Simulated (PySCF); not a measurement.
# C7H12O (SMILES CC(C)C1=CCOC1): what the fields show

| atom | x (Å) | y (Å) | z (Å) |
| --- | --- | --- | --- |
| C | -1.5903 | -1.3202 | -0.5337 |
| C | -1.1278 | 0.1257 | -0.3333 |
| C | -1.8174 | 0.7439 | 0.8845 |
| C | 0.3619 | 0.1838 | -0.2006 |
| C | 1.2415 | 0.7056 | -1.0431 |
| C | 2.6309 | 0.5265 | -0.5196 |
| O | 2.4830 | -0.1721 | 0.7076 |
| C | 1.1068 | -0.3945 | 0.9725 |
| H | -1.3794 | -1.9148 | 0.3516 |
| H | -2.6616 | -1.3480 | -0.7181 |
| H | -1.0797 | -1.7672 | -1.3833 |
| H | -1.4026 | 0.7038 | -1.2228 |
| H | -2.8920 | 0.7860 | 0.7222 |
| H | -1.4546 | 1.7545 | 1.0571 |
| H | -1.6287 | 0.1482 | 1.7745 |
| H | 1.0458 | 1.1964 | -1.9781 |
| H | 3.2599 | -0.0627 | -1.2019 |
| H | 3.1326 | 1.4887 | -0.3387 |
| H | 0.9322 | -1.4730 | 1.0854 |
| H | 0.8344 | 0.1003 | 1.9149 |

Geometry: GFN2-xTB.

Theory: PySCF 2.14.0, PBE0/pcSseg-1, SCF density, gas phase, non-relativistic.

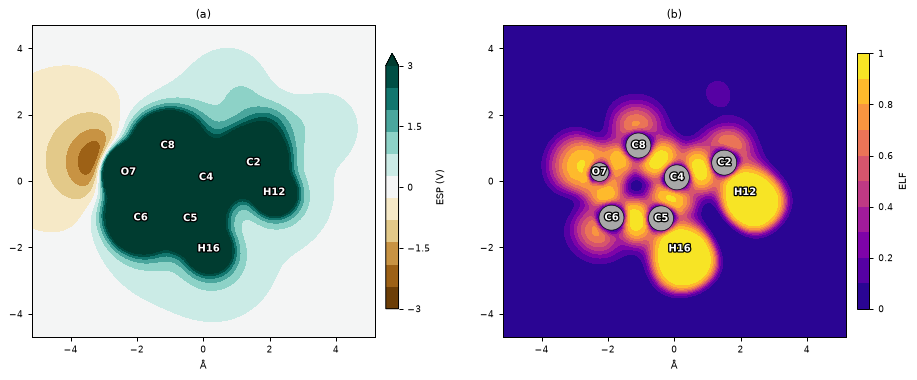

Figure 1. (a) molecular electrostatic potential; (b) electron localisation function on the plane of atoms C6, O7 and C8. Grey discs cover the atomic cores in the ELF map.

Q: Describe what can be read from this map.

A: The section cuts through C, O and H sites. C–C (1.33 Å): the ELF peaks at about 0.90 between the atoms; a short, multiple covalent bond. C–O (1.42 Å): the ELF peaks at about 0.90 between the atoms (a shared but strongly polarised pair). C–H (1.07 Å): the ELF climbs to about 1 towards the hydrogen, as it does in any bond to H; an ordinary covalent bond to hydrogen. C–C (1.50 Å): the ELF peaks at about 0.95 between the atoms: a shared electron pair. The ELF also peaks beside O7, away from the bonds: lone-pair regions. In this plane, outside the dense part of the molecule, the potential is most negative (−2.4 V) near O7.

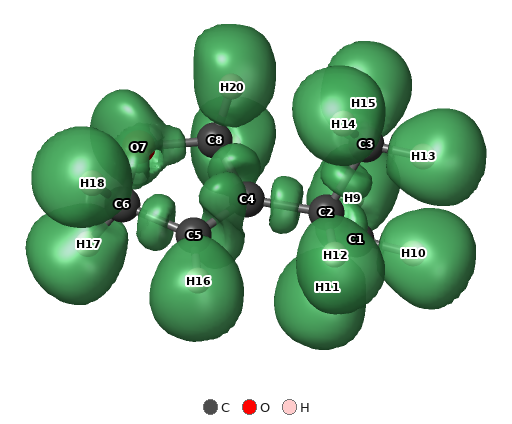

Figure 2. Isosurface of the electron localisation function at 0.75 (green), seen at a tilt. Core shells and regions of very low density are left out.

Q: Identify the bonds, lone pairs and shells in this picture.

A: At this value the surface marks out six regions between bonded C–C atoms (shared pairs), twelve regions around hydrogen nuclei and one region on O in which the atom's valence shell and bonds are merged.

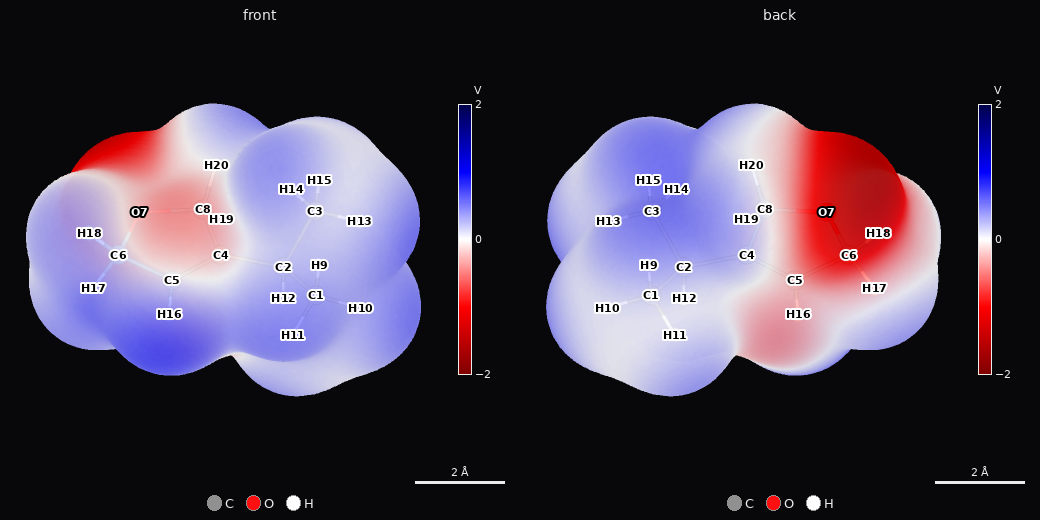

Figure 3. The molecular electrostatic potential painted on the density surface at 0.001 e/bohr³, seen from the front and from behind; the colour scale runs from red (negative) to blue (positive).

Q: Where is the surface potential most negative and most positive?

A: The most negative region (about −1.6 V) lies over O7, the most positive (about +0.7 V) over H16. O7 is a likely acceptor of a hydrogen bond.

Q: How polar is the molecule by this calculation?

A: Its dipole moment is 2.05 D.

The PBE0/pcSseg-1 NMR shielding run behind this (20 atoms in its input) needed 41 s of wall time on one thread of Arm Neoverse V1, with a peak memory of 0.77 GiB. The host was shared, so the time is rough.
